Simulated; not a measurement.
# What other settings do to the phonons of (InP)3(CuI)1 [001] superlattice, started as zinc blende, part 2 of 2

Aim: a phonon run on (InP)3(CuI)1 [001] superlattice, started as zinc blende at the usual settings, then tests of other inputs against it.

DFT PBE, scalar-relativistic, plane waves, PAW.

So far. Step 2 (Modes at Γ): Before it was imposed, the acoustic sum rule was missed by 7.5e-5 eV/Å². Small misses are needed for a sound result but don't prove that mesh and cutoff are converged. The lowest optical mode is real, 9.7 cm⁻¹.

The structure was built from a prototype and need not be the compound's stable phase.

### Step 4. Test: cold smearing 0.2 eV

The change under test: cold smearing 0.2 eV. Smearing changes how the states near the Fermi level or the gap screen a displacement. Against the base run the input also has a 2×2×1 q mesh.

Contents of input.yaml:

```yaml
crystal:
  lattice:
    - [2.9979694068, 2.9979694068, 0.0]
    - [-3.0168028187, 3.0168028187, 0.0]
    - [0.0, 0.0, 12.5151913728]
  atoms:
    - { symbol: Cu, position: [0.5, 0.5, 0.6636139262] }
    - { symbol: I, position: [0.0, 0.5, 0.8757368125] }
    - { symbol: In, position: [0.0, 0.0, 0.0336842523] }
    - { symbol: In, position: [0.5, 0.5, 0.2702571063] }
    - { symbol: In, position: [0.0, 0.0, 0.5072917353] }
    - { symbol: P, position: [0.5, 1.0, 0.1447514181] }
    - { symbol: P, position: [0.0, 0.5, 0.3815003963] }
    - { symbol: P, position: [0.5, 1.0, 0.623164353] }
kpoints:
  mp_grid: { grid: [8, 8, 4] }
hamiltonian:
  xc: pbe
scf:
  occupations: { method: cold, width: 0.2 }
output:
  eigenvalues: true
phonons:
  method: dfpt
  qmesh: [2, 2, 1]
  temperatures: { t_max: 1000, t_step: 50 }
  qpath:
    path:
      - [[0.0, 0.0, 0.0], [0.5, 0.0, 0.0], [0.5, 0.5, 0.0], [0.0, 0.5, 0.0], [0.0, 0.0, 0.0], [0.0, 0.0, 0.5], [0.5, 0.0, 0.5], [0.5, 0.5, 0.5], [0.0, 0.5, 0.5], [0.0, 0.0, 0.5]]
      - [[0.5, 0.0, 0.0], [0.5, 0.0, 0.5]]
      - [[0.0, 0.5, 0.0], [0.0, 0.5, 0.5]]
      - [[0.5, 0.5, 0.0], [0.5, 0.5, 0.5]]
    npoints: 10
```

Command:

```sh
$ dft run input.yaml --threads 8 --pin off --max-ram 14336MiB --backend cpu --events-out ev --progress --plain --runs-dir out
```

Numbers of over 12 decimals in the logs are rounded to 6 here.

The program printed:

```text
[...]
Crystal: 8 atoms, lattice volume = 226.382 Å³
Basis set: ecut = 420 eV, 4393 PW (Γ), exchange–correlation on 60×60×180 points (8 copies of the dense FFT grid, shifted against one another)
Bands: 54, of which v1, the nominal top of the filled ones, is band 45 counted from 1 (44 counted from 0)
Symmetry: 4 space group operations
k-points: 75 of 256 (time reversal used)
[...]
SCF iter   1: F=—  HF=-33199.653877 eV  |F-HF|=—  |Δ(HF+E_count)|=         —  Δρ=4.42e-3  dr2=1.77e-1  ethr=1.77e-3  ⟨swp⟩=7.9  Hψ=17063  notcnv=0
[...]
SCF iter  17: F=-33199.702374 eV  HF=-33199.702374 eV  |F-HF|=7.28e-12  |Δ(HF+E_count)|=    0.00e0  S|Δr|=    0.00e0  Δρ=2.85e-8  dr2=1.82e-12  ethr=1.00e-12  ⟨swp⟩=15.4  Hψ=24850  notcnv=0
SCF 1 converged in 17 iterations: F = -33199.702374 eV  dr2 = 1.82e-12
[...]
phonons: the bands overlap, so this run is a metal and interpolates without the dipole-dipole term. If the crystal is really an insulator or semiconductor, its LO-TO splitting is missing
NSCF: frozen V_eff on 75 k-points
WARN: eigensolver did not converge (k=10): 1 band(s) unlocked after 2 eigensolves, warm-restarted (20 sweeps on the last) at ethr=3.24e-12 eV (storage-precision floor; scheduled 1.00e-12 eV) (lowest unlocked band 53, counted from 0; max residual 1.18e-5 eV among the unlocked bands, 1.18e-5 eV over every band; other slots of this pass that fall short are told together in one closing line; warning suppressed until the next SCF loop or pass starts)
WARN: eigensolver did not converge in 7 slots of this pass, the one above among them; of largest residual over every band (k=31): 1 band(s) unlocked (lowest unlocked band 53, counted from 0; max residual 1.17e-3 eV among the unlocked bands, 1.17e-3 eV over every band); of lowest unlocked band (k=10): band 53
[...]
DFPT response loops at q = (0, 0, 0) (fractional): preconditioner auto → Kerker (q_TF=auto, 2.340 Å⁻¹) (partly filled bands, converged f_vac=0.065); β = 1.00, the filter's whole step (`scf.mixing.beta` (0.50) is not read by the response loops under this deck's `scf.mixing.preconditioner`; to damp them name `kerker` or `kerker_dos`, under which they read `scf.mixing.beta`, and type it under 1.00, their step now; both keys bind the ground state too); Broyden in place of MSR1
[...]
SCF converged after 17 iterations
[...]
Free energy (F): -33199.702374 eV
[...]
Internal energy: -33199.744567 eV  (E = F + TS)
E sigma→0 (E₀):  -33199.716438 eV
Entropy (-TS):   0.042194 eV (5.274 meV/atom)
Fermi energy:    6.503512 eV
[...]
--- Band table (eV; the first three rows and the last of 75) ---
  k-point 0: bands = [... 41 lower, 5.4138, 5.9517, 6.2020, 6.3403, 6.5862, 7.8064, 8.1079, 8.7178, ... 5 higher]
  k-point 1: bands = [... 41 lower, 5.4448, 5.8008, 5.9094, 6.3099, 7.0189, 7.8187, 8.0871, 8.6089, ... 5 higher]
  k-point 2: bands = [... 41 lower, 5.4775, 5.5417, 5.8589, 6.2778, 7.3223, 7.8648, 8.0214, 8.4870, ... 5 higher]
  k-point 74: bands = [... 41 lower, 5.1977, 5.4893, 5.5232, 5.7759, 7.5210, 7.8860, 8.5960, 8.7733, ... 5 higher]
--- Phonons (Γ-DFPT): 16 representative perturbations + reference (Σ response iterations 54) ---
  ASR residual: 2.665e-5 → 0.000e0 eV/Å²; symmetrization residual: 1.206e-5 eV/Å²
[...]
--- Phonons (arbitrary-q DFPT): 4 irreducible q on the 2×2×1 mesh ---
  q = [0.0000, 0.0000, 0.0000] (star 1, of the zone-centre solve; hermiticity 2.17e-6, symmetrization 5.36e-13): -0.00 -0.00 0.00 12.09 36.50 40.93 45.79 49.36 57.92 62.33 70.85 92.03 104.55 113.08 161.61 204.50 242.97 252.96 278.64 286.17 299.12 322.97 328.27 432.08
  q = [0.0000, -0.5000, 0.0000] (star 1, 16 solved perturbations in 1416 linear systems a pass and spin channel, the states on 102 of 256 k-point pairs; hermiticity 2.27e-6, symmetrization 6.75e-13): 12.63 41.23 45.37 48.21 49.23 57.01 57.22 65.63 66.06 72.84 100.65 129.26 141.16 148.19 201.16 255.73 263.84 269.99 273.57 286.53 289.99 323.62 325.47 410.85
[...]
sum rule: each row above includes the acoustic sum rule's correction from the zone centre's row sums; it moved no ω² by more than (0.43 cm⁻¹)²
  mesh force constants: q→R imaginary residual 0.00e0; ASR residual 2.665e-5 → 0.000e0 eV/Å²; symmetrization residual 7.105e-15 eV/Å²
  interpolated dispersion: 124 rows × 24 modes
  density of states and harmonic sums: on the 16×16×5 q-mesh, interpolated from the force constants of a 2×2×1 supercell (no non-analytic term)
  largest difference from the sums on the solved wave vectors: F 8.33e-3 eV, S 2.04e-5 and C_V 1.20e-5 eV/K
  zero-point energy: 0.239403 eV/cell   skipped modes (ω ≤ 0): 140, of them read as no rigid motion or as one in doubt: 137 (6.078e-1 modes/cell left out, lowest -36.78 cm⁻¹)   left out of the sums: 2.54e-2 of the cell's modes: C_V's classical limit lies that fraction below 3 k_B per atom; for a crystal, a wire or a layer, F and S can be off by more, and a phonons.interpolated_qmesh denser along its periods is the remedy for the sampling
```

It took 20 min on 8 threads of Intel Xeon Platinum 8259CL at 2.50GHz (Skylake/Cascade Lake), shared host; peak memory 3.9 GiB.

This step gave:

```
sum-rule residual before enforcement                    : 2.67e-5 eV/Å²
lowest frequency on the path                            : -32.76 cm⁻¹
highest frequency on the path or at a solved wavevector : 432.1 cm⁻¹
highest optical mode at the zone centre (no LO-TO term) : 432.1 cm⁻¹
lowest optical zone-centre mode                         : 12.09 cm⁻¹
lowest mode on the q mesh (acoustic modes at Γ apart)   : 12.09 cm⁻¹
```

Frequencies (cm⁻¹) solved at each irreducible wavevector; negative means imaginary. Frequencies by wavevector, by row:

```
q in reciprocal lattice units  star  mode 1  mode 2  mode 3  mode 4  mode 22  mode 23  mode 24
                        0 0 0     1       0       0       0    12.1      323    328.3    432.1
                     0 -0.5 0     1    12.6    41.2    45.4    48.2    323.6    325.5    410.9
                     -0.5 0 0     1    32.8    36.4    38.3    44.6    328.6      329    430.4
                  -0.5 -0.5 0     1    48.5      52    52.1    55.2    324.5    325.2    406.9
```

Patterns of degenerate modes are one choice out of their space. The modes at Γ (shares of kinetic energy by element, %):

```
mode  frequency (cm⁻¹)  symmetry  Cu %  I %  In %  P %
   1               0.0  acoustic    10   20    55   15
   2               0.0  acoustic    10   20    55   15
   3               0.0  acoustic    10   20    55   15
   4              12.1        B1    14   73    10    3
   5              36.5        B2    13   24    54   10
   6              40.9        A1    60   26    13    1
   7              45.8        B1    20    6    61   13
   8              49.4        B2     3    5    80   11
   9              57.9        B2    44    0    33   23
  10              62.3        B1    22    1    66   12
  11              70.8        B1    34    0    57   10
  12              92.0        A1    27   13    41   18
  13             104.5        B2     0   51    49    0
  14             113.1        A1     0   17    61   21
  15             161.6        A1     1   22    72    5
  16             204.5        A1     2    0    33   65
  17             243.0        B2     0    0    17   83
  18             253.0        B2     0    0    12   88
  19             278.6        B1     0    0    18   82
  20             286.2        A1     0    0    17   83
  21             299.1        A1     0    0     9   91
  22             323.0        B1     0    0    18   82
  23             328.3        B1     0    0    15   85
  24             432.1        B2    31    0     0   69
```

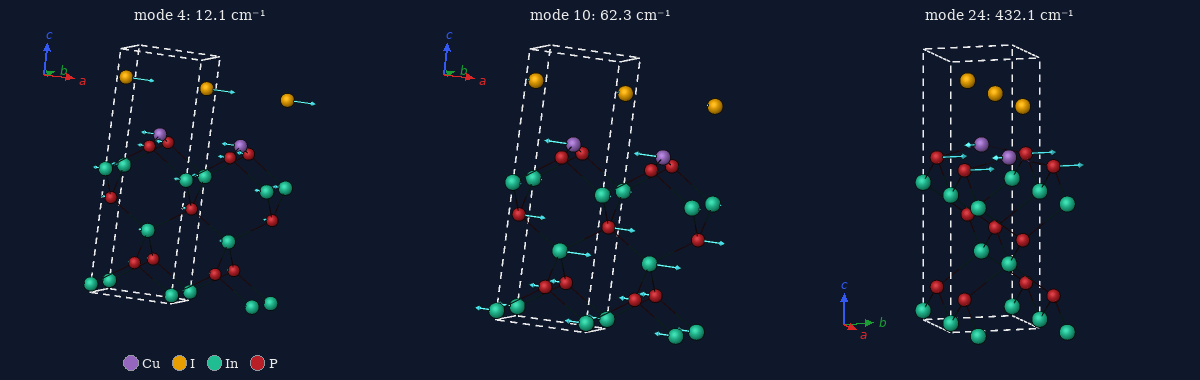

Displacement patterns of modes 4, 10 and 24 at Γ; arrows are exaggerated. Bonds to atoms that aren't drawn are left out. 2×1×1 cells are drawn. Some periodic images of atoms are drawn too.

With cold smearing 0.2 eV the modes at Γ move by up to 61.4 cm⁻¹.

### Step 5. Outcome

```json
{
 "highest optical mode at the zone centre (no LO-TO term), base": "434 cm⁻¹",
 "lowest optical zone-centre mode, base": "9.7 cm⁻¹",
 "highest optical mode at the zone centre (no LO-TO term), cold smearing 0.2 eV": "432 cm⁻¹",
 "lowest optical zone-centre mode, cold smearing 0.2 eV": "12.1 cm⁻¹"
}
```

In words: With a supercell key the run was refused at the start: a supercell asked of linear response. With cold smearing 0.2 eV the modes at Γ move by up to 61.4 cm⁻¹. With no gap, or one that is small against the smearing, the frequencies hang on the k mesh and the smearing, most of all near Kohn anomalies. A semilocal functional can close a gap that the real compound would have, so the metallic treatment may be an artefact of the level. An optical mode within 15 cm⁻¹ of zero is at the mercy of small errors in the force constants, and even its sign is uncertain. Spin-orbit coupling is left out, which can matter for the heavy elements here. The starting cell was built on a prototype and not taken from a measurement, so the phase need not exist. These are harmonic frequencies at zero temperature: anharmonic shifts, linewidths and thermal expansion are left out.

[Logs are printed without paths, hosts, clocks, repeated set-up lines and the standing remarks that a program may print on its own settings, such as how far it seeks lower states.]

[Hosts, paths, dates, database ids (printed as entryN), source tags and the programs' standing remarks are cut or masked in the printed files.]
